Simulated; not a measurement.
# Minibands of ZrS2/MgBr2 superlattices, part 4 of 5

Wanted: band edges and complex bands along the stacking of ZrS2/MgBr2. The crystals are ZrS2 1T layers and MgBr2 1T layers, on a common net of side 3.83 Å (+4.4 % and +0.0 % against typed lattice constants near PBE's). Layer spacings come from each crystal relaxed along the normal on that net, and the joins take the mean spacing. The stacks are then relaxed. The first steps treat the bulk crystals alone. r2SCAN has lattice constants of its own, so the true strain differs.

r2SCAN+D3(BJ) DFT, plane waves, PAW files (the session's first sound run).

So far, gap on path (eV): step 3 (band edges, strain 0.0436, crystal ZrS2 1T layers) 1.35; step 5 (the bulk crystal and its band edges, strain 0, crystal MgBr2 1T layers) 5.20; step 7 (band edges of the superlattice, atomic layers of each crystal 3×12) 1.83.

## 9. Relaxing the interfaces, stack ZrS2 3 / MgBr2 6, atomic layers of each crystal 3×6

This step: r2SCAN+D3(BJ) DFT, plane waves, PAW files.

System of this step: ZrS2 (3) / MgBr2 (6). The cell holds 9 atoms: 2 S, 1 Zr, 4 Br and 2 Mg. Its edges and angles: a = 3.830 Å, b = 3.830 Å, c = 18.250 Å, α = 90.0°, β = 90.0°, γ = 120.0°. Regions: 0: ZrS2, 3 atoms (2 S and 1 Zr); 1: MgBr2, 6 atoms (4 Br and 2 Mg). The structure's axis is c.

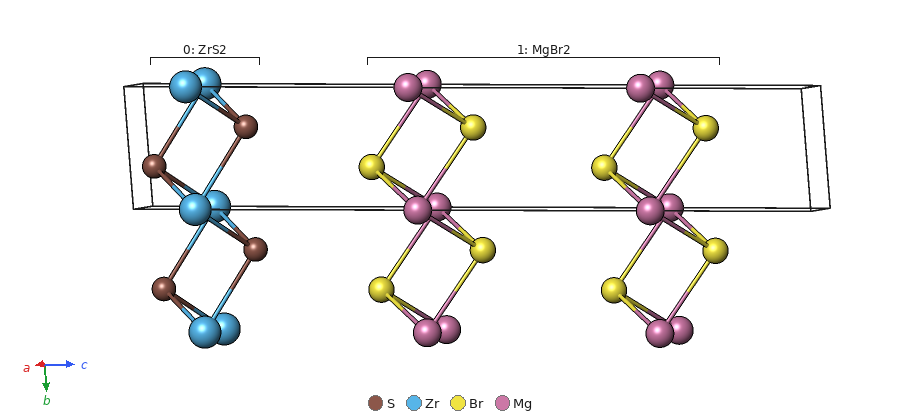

The cell of this step (sulfur brown, zirconium blue, bromine yellow, magnesium pink). 1×2×1 cells are drawn. Some periodic images of atoms are drawn too.

The stack is relaxed at a fixed cell, since the spacings at the joins were only estimated. The total length stays as laid.

Contents of input.yaml:

```yaml
crystal:
  lattice:
    - [3.83, 0.0, 0.0]
    - [-1.915, 3.3168772965, 0.0]
    - [0.0, 0.0, 18.249896608]
  atoms:
    - { symbol: S, position: [0.3333333333, 0.6666666667, 0.0] }
    - { symbol: Zr, position: [0.0, 0.0, 0.0747735163] }
    - { symbol: S, position: [0.6666666667, 0.3333333333, 0.1495470327] }
    - { symbol: Br, position: [0.3333333333, 0.6666666667, 0.3211153791] }
    - { symbol: Mg, position: [0.0, 0.0, 0.4031078349] }
    - { symbol: Br, position: [0.6666666667, 0.3333333333, 0.4851002907] }
    - { symbol: Br, position: [0.3333333333, 0.6666666667, 0.664446742] }
    - { symbol: Mg, position: [0.0, 0.0, 0.7464391978] }
    - { symbol: Br, position: [0.6666666667, 0.3333333333, 0.8284316535] }
kpoints:
  mp_grid: { grid: [8, 8, 2] }
scf:
  occupations: { method: fixed }
  max_iter: 120
hamiltonian:
  xc: r2scan
  dispersion: d3bj
output:
  eigenvalues: false
  forces: true
relax:
  f_tol: 0.02
  max_steps: 40
```

On the command line:

```bash
$ dft run input.yaml --threads 4 --pin off --max-ram 10240MiB --backend cpu --events-out ev --progress --plain --runs-dir out
```

Numbers of over 12 decimals in the logs are rounded to 6 here.

Output:

```text
[...]
Crystal: 9 atoms, lattice volume = 231.840 Å³
Basis set: ecut = 500 eV, 5785 PW (Γ), exchange–correlation on 120×120×540 points (64 copies of the dense FFT grid, shifted against one another)
Bands: 45, of which v1, the nominal top of the filled ones, is band 36 counted from 1 (35 counted from 0)
Symmetry: 12 space group operations
[...]
k-points: 20 of 128
[...]
SCF iter   1: F=—  HF=-21047.581634 eV  |F-HF|=—  |Δ(HF+E_count)|=         —  Δρ=5.72e-3  dr2=1.70e-1  dr2_τ=4.69e-2  ethr=1.77e-3  ⟨swp⟩=5.0  Hψ=3061  notcnv=0  defer=132
[...]
SCF iter   6: F=-21047.654002 eV  HF=-21047.654001 eV  |F-HF|=4.84e-7  |Δ(HF+E_count)|=   5.85e-6  Δρ=2.12e-5  dr2=1.45e-6  dr2_τ=6.82e-8  ethr=1.39e-8  ⟨swp⟩=5.0  Hψ=3454  notcnv=0
SCF 1 converged in 6 iterations: F = -21047.654002 eV  dr2 = 1.45e-6
[...]
relax step   1: F+E_penalty+E_count = -21047.65400198 eV  Δ(F+E_penalty+E_count) = +0.000e0 eV  max|allowed force component| = 9.510e-3 eV/Å  Δτ_max = 0.0000 Å  (6 SCF iters, dr2 threshold 1.00e-5 eV, accepted)
[...]
SCF iter   3: F=-21047.654002 eV  HF=-21047.654002 eV  |F-HF|=4.05e-9  |Δ(HF+E_count)|=   3.97e-7  Δρ=2.79e-6  dr2=4.50e-8  dr2_τ=3.96e-9  ethr=1.39e-10  ⟨swp⟩=3.0  Hψ=3459  notcnv=0
SCF 2 converged in 3 iterations: F = -21047.654002 eV  dr2 = 4.50e-8
relax step   2: F+E_penalty+E_count = -21047.65400231 eV  Δ(F+E_penalty+E_count) = -3.329e-7 eV  max|allowed force component| = 9.749e-3 eV/Å  Δτ_max = 0.0000 Å  (3 SCF iters, accepted)
[...]
SCF iter   2: F=-21047.654002 eV  HF=-21047.654002 eV  |F-HF|=5.09e-9  |Δ(HF+E_count)|=   4.71e-9  Δρ=1.73e-6  dr2=1.43e-8  dr2_τ=4.79e-10  ethr=6.23e-11  ⟨swp⟩=3.8  Hψ=2375  notcnv=0
SCF 3 converged in 2 iterations: F = -21047.654002 eV  dr2 = 1.43e-8
SCF converged after 2 iterations
Free energy (F): -21047.654002 eV
[...]
Internal energy: -21047.654002 eV  (E = F + TS)
E sigma→0 (E₀):  -21047.654002 eV
Fermi energy:    3.963464 eV
[...]
--- Forces (eV/Å), atoms counted from 1 ---
  atom   1  S      0.00000000     0.00000000    -0.00154950
  atom   2  Zr     0.00000000     0.00000000     0.00000000
  atom   3  S     -0.00000000    -0.00000000     0.00154950
  atom   4  Br    -0.00000000    -0.00000000     0.00976822
  atom   5  Mg     0.00000000     0.00000000    -0.00457302
  atom   6  Br     0.00000000     0.00000000    -0.00123866
  atom   7  Br    -0.00000000    -0.00000000     0.00123866
  atom   8  Mg    -0.00000000    -0.00000000     0.00457302
  atom   9  Br    -0.00000000     0.00000000    -0.00976822
  max |Σ_I F_I| component: 1.85e-17 eV/Å
--- Relaxed structure (2 steps of the walk, 2 accepted, 0 SCFs on fresh bases) ---
  F+E_penalty+E_count = -21047.65400231 eV   max|allowed force component| = 9.749e-3 eV/Å
  atoms:
    - { symbol: S, position: [0.333333, 0.666667, -1.6666671129625693e-11] }
    - { symbol: Zr, position: [0.0, 0.0, 0.074774] }
    - { symbol: S, position: [0.666667, 0.333333, 0.149547] }
    - { symbol: Br, position: [0.333333, 0.666667, 0.321115] }
    - { symbol: Mg, position: [0.0, 0.0, 0.403108] }
    - { symbol: Br, position: [0.666667, 0.333333, 0.485100] }
    - { symbol: Br, position: [0.333333, 0.666667, 0.664447] }
    - { symbol: Mg, position: [0.0, 0.0, 0.746439] }
    - { symbol: Br, position: [0.666667, 0.333333, 0.828432] }
[...]
```

Wall time 14 s (4 threads of AMD EPYC 7R43, shared host); peak memory 1.2 GiB; 52 s of CPU time.

No atom moved by 0.005 Å in the relaxation.

Numbers from this step:

```
free energy  : -21047.6540 eV
Fermi energy : 3.963 eV
```

The largest force component on a free atom ends at 0.0097 eV/Å.

## 10. Band edges of the superlattice, atomic layers of each crystal 3×6

This step: r2SCAN DFT, plane waves, PAW files.

Another period, with its own band edges.

input.yaml, as its differences from that of step 9:

```diff
@@ -17,2 +17,3 @@
   mp_grid: { grid: [8, 8, 2] }
+  band_path: { path: [VBM, CBM], npoints: 24 }
 scf:
@@ -22,8 +23,6 @@
   xc: r2scan
-  dispersion: d3bj
 output:
-  eigenvalues: false
-  forces: true
-relax:
-  f_tol: 0.02
-  max_steps: 40
+  eigenvalues: true
+  write_potential: true
+  write_density: true
+  volumetric_format: npy
```

Output:

```text
[...]
Crystal: 9 atoms, lattice volume = 231.840 Å³
Basis set: ecut = 500 eV, 5785 PW (Γ), exchange–correlation on 120×120×540 points (64 copies of the dense FFT grid, shifted against one another)
Bands: 45, of which v1, the nominal top of the filled ones, is band 36 counted from 1 (35 counted from 0)
Symmetry: 12 space group operations
[...]
k-points: 20 of 128
[...]
SCF iter   1: F=—  HF=-21046.390353 eV  |F-HF|=—  |Δ(HF+E_count)|=         —  Δρ=5.72e-3  dr2=1.70e-1  dr2_τ=4.69e-2  ethr=1.77e-3  ⟨swp⟩=5.0  Hψ=3061  notcnv=0  defer=132
[...]
SCF iter   7: F=-21046.462721 eV  HF=-21046.462721 eV  |F-HF|=7.35e-10  |Δ(HF+E_count)|=   8.54e-7  Δρ=4.23e-6  dr2=7.60e-8  dr2_τ=2.47e-9  ethr=1.39e-10  ⟨swp⟩=13.4  Hψ=4635  notcnv=0
SCF 1 converged in 7 iterations: F = -21046.462721 eV  dr2 = 7.60e-8
[...]
SCF converged after 7 iterations
Free energy (F): -21046.462721 eV
[...]
Internal energy: -21046.462721 eV  (E = F + TS)
E sigma→0 (E₀):  -21046.462721 eV
Fermi energy:    3.963341 eV
[...]
--- Band table (eV; the first three rows and the last of 20) ---
  k-point 0: bands = [... 32 lower, 3.0437, 3.8382, 3.8382, 3.8453, 5.9227, 5.9227, 7.2024, 8.7047, ... 5 higher]
  k-point 1: bands = [... 32 lower, 3.0454, 3.7438, 3.8382, 3.8382, 5.9227, 5.9227, 7.2082, 8.7822, ... 5 higher]
  k-point 2: bands = [... 32 lower, 2.9979, 3.1273, 3.5150, 3.9443, 6.0572, 6.3489, 7.3619, 8.9783, ... 5 higher]
  k-point 19: bands = [... 32 lower, 2.4091, 2.4936, 2.6752, 2.8878, 6.3813, 7.3596, 7.4160, 9.2089, ... 5 higher]
```

Elapsed: 34 s, on 4 threads; peak memory 1.2 GiB; 2.2 min of CPU time.

This step gave:

```yaml
free_energy: -21046.4627 eV
gap_on_the_k_mesh: 1.844 eV
gap_on_path: 1.822 eV, by band count; negative where bands overlap
edge_places_on_path: 0, 0.6732 1/A along the path
```

The electronic bands at the labelled points (eV, zero at the Fermi level (highest filled level under fixed occupations); # counts the bands kept):

```
point    #15    #16    #17    #18   #19   #20   #21   #22
  VBM  -1.08  -1.02  -0.80   0.02  2.40  2.42  3.53  4.91
  CBM  -1.45  -1.32  -1.12  -0.77  1.84  3.39  3.47  5.31
```

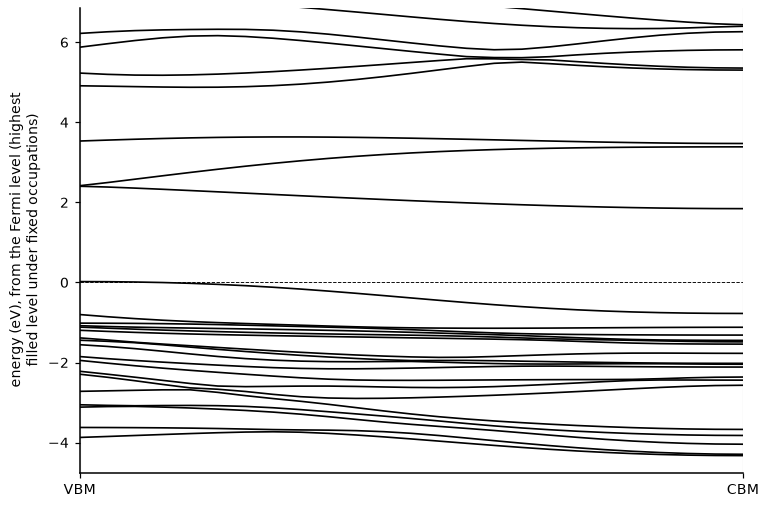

Electronic bands along the path.

The searched edges give 1.82 eV, under the 1.84 eV of the mesh, which misses an edge.

## 11. Minibands and complex bands along the stacking, atomic layers of each crystal 3×6

This step: r2SCAN DFT, plane waves, PAW files; complex bands by layer matching along the plane's normal.

The whole cell is now the period, so open channels are minibands and Im kz is the decay through the stack.

input.yaml, as its differences from that of step 10:

```diff
@@ -17,3 +17,2 @@
   mp_grid: { grid: [8, 8, 2] }
-  band_path: { path: [VBM, CBM], npoints: 24 }
 scf:
@@ -25,4 +24,6 @@
   eigenvalues: true
-  write_potential: true
-  write_density: true
-  volumetric_format: npy
+  transmission:
+    leads: [[0, 0]]
+    kpoints: [[0.0, 0.0], [0.0, -0.5]]
+    e_range: [-1.5, 3.32]
+    de: 0.07
```

Output:

```text
[...]
Crystal: 9 atoms, lattice volume = 231.840 Å³
Basis set: ecut = 500 eV, 5785 PW (Γ), exchange–correlation on 120×120×540 points (64 copies of the dense FFT grid, shifted against one another)
Bands: 45, of which v1, the nominal top of the filled ones, is band 36 counted from 1 (35 counted from 0)
Symmetry: 12 space group operations
[...]
k-points: 20 of 128
[...]
SCF iter   1: F=—  HF=-21046.390353 eV  |F-HF|=—  |Δ(HF+E_count)|=         —  Δρ=5.72e-3  dr2=1.70e-1  dr2_τ=4.69e-2  ethr=1.77e-3  ⟨swp⟩=5.0  Hψ=3061  notcnv=0  defer=132
[...]
SCF iter   7: F=-21046.462721 eV  HF=-21046.462721 eV  |F-HF|=7.35e-10  |Δ(HF+E_count)|=   8.54e-7  Δρ=4.23e-6  dr2=7.60e-8  dr2_τ=2.47e-9  ethr=1.39e-10  ⟨swp⟩=13.4  Hψ=4635  notcnv=0
SCF 1 converged in 7 iterations: F = -21046.462721 eV  dr2 = 7.60e-8
[...]
transmission: 30 of 60 steps passed
transmission: 60 of 60 steps passed
SCF converged after 7 iterations
Free energy (F): -21046.462721 eV
[...]
Internal energy: -21046.462721 eV  (E = F + TS)
E sigma→0 (E₀):  -21046.462721 eV
Fermi energy:    3.963341 eV
[...]
--- Band table (eV; the first three rows and the last of 20) ---
  k-point 0: bands = [... 32 lower, 3.0437, 3.8382, 3.8382, 3.8453, 5.9227, 5.9227, 7.2024, 8.7047, ... 5 higher]
  k-point 1: bands = [... 32 lower, 3.0454, 3.7438, 3.8382, 3.8382, 5.9227, 5.9227, 7.2082, 8.7822, ... 5 higher]
  k-point 2: bands = [... 32 lower, 2.9979, 3.1273, 3.5150, 3.9443, 6.0572, 6.3489, 7.3619, 8.9783, ... 5 higher]
  k-point 19: bands = [... 32 lower, 2.4091, 2.4936, 2.6752, 2.8878, 6.3813, 7.3596, 7.4160, 9.2089, ... 5 higher]
--- Transmission ---
  basis      : 127 plane waves across, 30 finite elements along
  points     : 2, as listed
[...]
channels       : 0.000000e0 a spin
[...]
slowest decay  : 0.2659 /Å at (0.0000, 0.0000)
```

It took 25 s on 4 threads; peak memory 1.3 GiB; 85 s of CPU time.

This step gave:

| Property | Result |
| --- | --- |
| decay constant at the filling level, zone centre | 0.2659 Å⁻¹ |
| decay constant at the filling level, slowest listed point | 0.2659 Å⁻¹ |

Lower lead, k parallel (0, 0); values up to 0.9875 1/Å, a degenerate pair printed once or twice; energies at which all values exceed this have no row. Im kz of the slowest decaying states against energy, zero at the highest filled level on the SCF mesh:

```
energy (eV)  decay 1 (Å⁻¹)  decay 2 (Å⁻¹)  decay 3 (Å⁻¹)  decay 4 (Å⁻¹)
     -1.500         0.0313          0.501              -              -
     -1.010          0.272              -              -              -
     -0.520          0.103          0.536              -              -
     -0.030          0.103          0.590              -              -
      0.530          0.227          0.781              -              -
      1.020          0.271          0.862              -              -
      1.510          0.294          0.886          0.975              -
      2.000          0.303          0.772          0.935              -
      2.490          0.297          0.907          0.935              -
      2.980          0.263          0.840          0.903              -
```

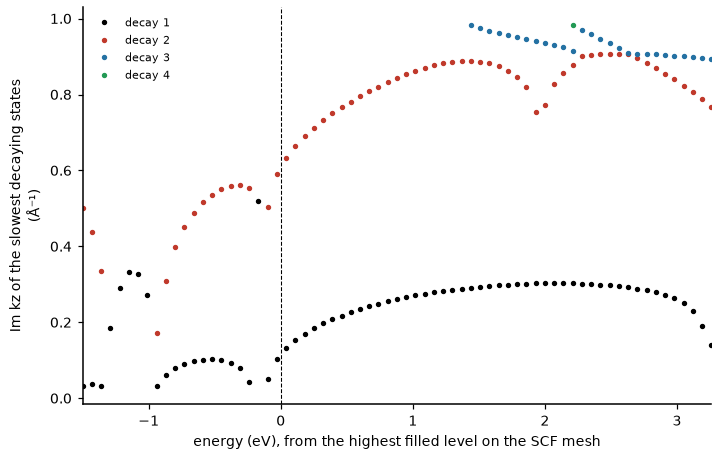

Im kz of the slowest decaying states, plotted against energy.

Lower lead, k parallel (0, -0.5); values up to 0.9875 1/Å, a degenerate pair printed once or twice; energies at which all values exceed this have no row. Im kz of the slowest decaying states against energy, zero at the highest filled level on the SCF mesh:

```
energy (eV)  decay 1 (Å⁻¹)  decay 2 (Å⁻¹)  decay 3 (Å⁻¹)  decay 4 (Å⁻¹)
     -1.500         0.0413          0.146              -              -
     -1.010          0.195          0.273          0.338              -
     -0.520          0.264          0.416          0.486              -
     -0.030          0.352          0.461          0.578              -
      0.530          0.397          0.492          0.636          0.936
      1.020          0.412          0.507          0.666          0.882
      1.510          0.397          0.513          0.682          0.820
      2.000          0.396          0.514          0.688          0.741
      2.490          0.511          0.575          0.592          0.684
      2.980          0.500          0.650          0.666              -
```

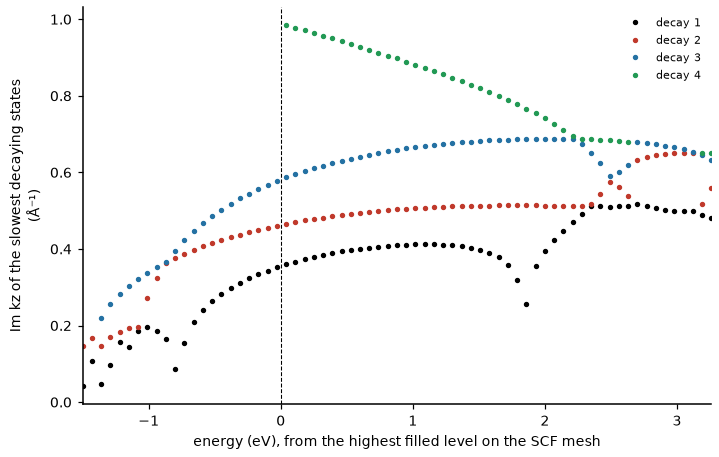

Im kz of the slowest decaying states against energy.

At +0.95 eV, the grid energy nearest the filling level (the middle of the gap on the SCF mesh), the slowest state at the listed wavevectors decays with κ = 0.266 Å⁻¹, its amplitude falling by e over 3.8 Å.

## 12. Relaxation, stack ZrS2 6 / MgBr2 3, atomic layers of each crystal 6×3

This step: r2SCAN+D3(BJ) DFT, plane waves, PAW files.

System of this step: ZrS2 (6) / MgBr2 (3). The cell holds 9 atoms: 4 S, 2 Zr, 2 Br and 1 Mg. Cell: a = 3.830 Å, b = 3.830 Å, c = 17.703 Å, α = 90.0°, β = 90.0°, γ = 120.0°. Regions: 0: ZrS2, 6 atoms (4 S and 2 Zr); 1: MgBr2, 3 atoms (2 Br and 1 Mg). The structure's axis is c.

The stack is relaxed at a fixed cell, since the spacings at the joins were only estimated. The total length stays as laid.

Contents of input.yaml:

```yaml
crystal:
  lattice:
    - [3.83, 0.0, 0.0]
    - [-1.915, 3.3168772965, 0.0]
    - [0.0, 0.0, 17.7025075922]
  atoms:
    - { symbol: S, position: [0.3333333333, 0.6666666667, 0.0] }
    - { symbol: Zr, position: [0.0, 0.0, 0.0770856295] }
    - { symbol: S, position: [0.6666666667, 0.3333333333, 0.1541712591] }
    - { symbol: S, position: [0.3333333333, 0.6666666667, 0.3230261492] }
    - { symbol: Zr, position: [0.0, 0.0, 0.4001117787] }
    - { symbol: S, position: [0.6666666667, 0.3333333333, 0.4771974083] }
    - { symbol: Br, position: [0.3333333333, 0.6666666667, 0.6540709144] }
    - { symbol: Mg, position: [0.0, 0.0, 0.7385987041] }
    - { symbol: Br, position: [0.6666666667, 0.3333333333, 0.8231264939] }
kpoints:
  mp_grid: { grid: [8, 8, 2] }
scf:
  occupations: { method: fixed }
  max_iter: 120
hamiltonian:
  xc: r2scan
  dispersion: d3bj
output:
  eigenvalues: false
  forces: true
relax:
  f_tol: 0.02
  max_steps: 40
```

Output:

```text
[...]
Crystal: 9 atoms, lattice volume = 224.886 Å³
Basis set: ecut = 500 eV, 5651 PW (Γ), exchange–correlation on 120×120×540 points (64 copies of the dense FFT grid, shifted against one another)
Bands: 45, of which v1, the nominal top of the filled ones, is band 36 counted from 1 (35 counted from 0)
Symmetry: 12 space group operations
[...]
k-points: 20 of 128
[...]
- { symbol: Zr, position: [0.0, 0.0, 0.077086] }
    - { symbol: S, position: [0.666667, 0.333333, 0.154171] }
    - { symbol: S, position: [0.333333, 0.666667, 0.323026] }
    - { symbol: Zr, position: [0.0, 0.0, 0.400112] }
    - { symbol: S, position: [0.666667, 0.333333, 0.477197] }
    - { symbol: Br, position: [0.333333, 0.666667, 0.654071] }
    - { symbol: Mg, position: [0.0, 0.0, 0.738599] }
    - { symbol: Br, position: [0.666667, 0.333333, 0.823126] }
[...]
[key lines of the parts left out:]
SCF converged after 2 iterations
Free energy (F): -19542.433403 eV
Fermi energy:    5.115623 eV
```

Wall time 16 s (4 threads); peak memory 1.2 GiB; 59 s of CPU time.

Hardly anything moved in the relaxation; the energy changed by under 0.2 meV an atom.

The largest force component on a free atom ends at 0.011 eV/Å.

(Continued in part 5 of 5.)

[Logs are printed without paths, hosts, clocks, repeated set-up lines and the standing remarks that a program may print on its own settings, such as how far it seeks lower states.]

[Hosts, paths, dates, database ids (printed as entryN), source tags and the programs' standing remarks are cut or masked in the printed files.]
